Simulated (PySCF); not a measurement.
## Electronic structure of C5H9ClGe in real space

Input

```
{"job": {"kind": "uv", "xc": "CAM-B3LYP", "basis": "def2-SVPD", "nstates": 8, "ntriplets": 3}, "charge": 0, "multiplicity": 1}
C      1.861799    -1.496321     0.232067
C      0.878773    -0.642752     0.004982
C     -0.489123    -1.016579    -0.490875
C     -1.527504    -0.109723     0.179356
C     -1.128219     1.355584    -0.002779
Ge     0.851300     1.317235     0.268116
Cl     1.899727     2.367640    -1.243444
H      1.751803    -2.559071     0.067516
H      2.824794    -1.165920     0.587129
H     -0.709433    -2.068874    -0.304582
H     -0.520655    -0.848792    -1.572561
H     -2.519688    -0.296631    -0.236365
H     -1.560075    -0.348003     1.245158
H     -1.674558     2.002715     0.680164
H     -1.350254     1.684964    -1.019271
H      1.403714     1.833473     1.593979
```

Launched as:

```sh
OMP_NUM_THREADS=1 python probes_run.py task.json out
```

Geometry: GFN2-xTB.

These are results of PySCF, CAM-B3LYP/def2-SVPD, SCF density, gas phase, not measurements.

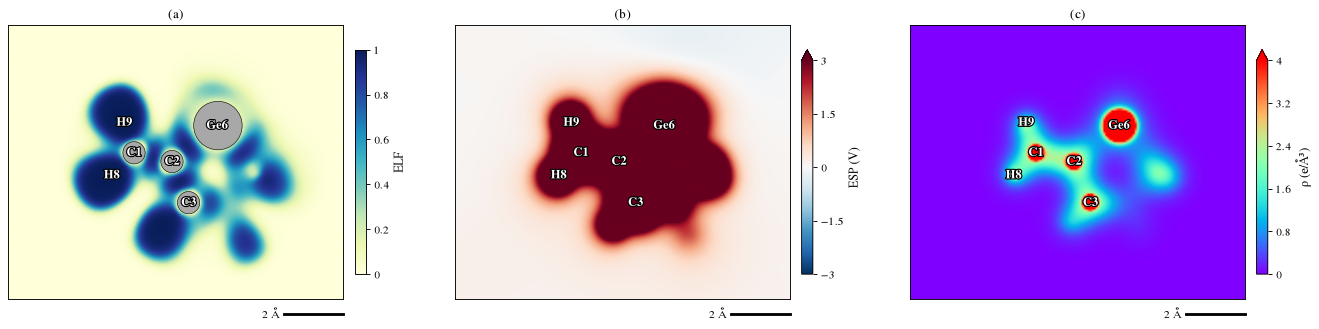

Figure 1. (a) electron localisation function; (b) molecular electrostatic potential; (c) total electron density on the plane of atoms C1, C2 and C3. Grey discs cover the atomic cores in the ELF map.

Q: What does the map show?

A:
- The plane passes through C, Ge and H nuclei.
- C–C (1.32 Å): ρ at the midpoint is about 2.3 e/Å³; the ELF peaks at about 0.95 between the atoms (a multiple bond).
- C–Ge (1.98 Å): the density is about 0.87 e/Å³ at the midpoint; the ELF peaks at about 0.95 in the valence shell of C, 0.7 Å from its nucleus, and is about 0.75 at the midpoint.
- C–H (1.08 Å): ρ is about 2 e/Å³ halfway; the ELF climbs to about 1 towards the hydrogen, as it does in any bond to H; a covalent bond by its length.
- C–C (1.50 Å): ρ at the midpoint is about 1.7 e/Å³; the ELF peaks at about 0.95 between the atoms, as expected for a shared electron pair.
- The potential has no marked negative region in this plane.

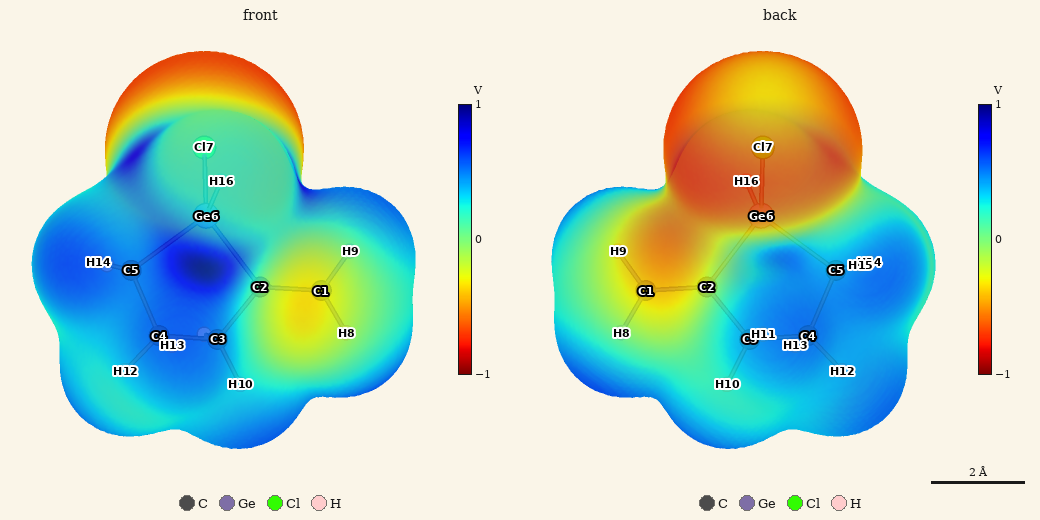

Figure 2. The molecular electrostatic potential painted on the density surface at 0.001 e/bohr³, seen from the front and from behind; red is negative and blue positive.

Q: Where is the surface potential most negative and most positive?

A: The most negative region (about −0.7 V) lies over Cl7, the most positive (about +0.9 V) over Ge6.

Q: What dipole moment does the calculation give?

A: Its dipole moment is 2.43 D.

The TDDFT CAM-B3LYP/def2-SVPD run behind this (16 atoms in its input) took 2.4 min on one thread of Arm Neoverse N1, with a peak memory of 1.1 GiB. The host was shared with other jobs, which can slow a run.
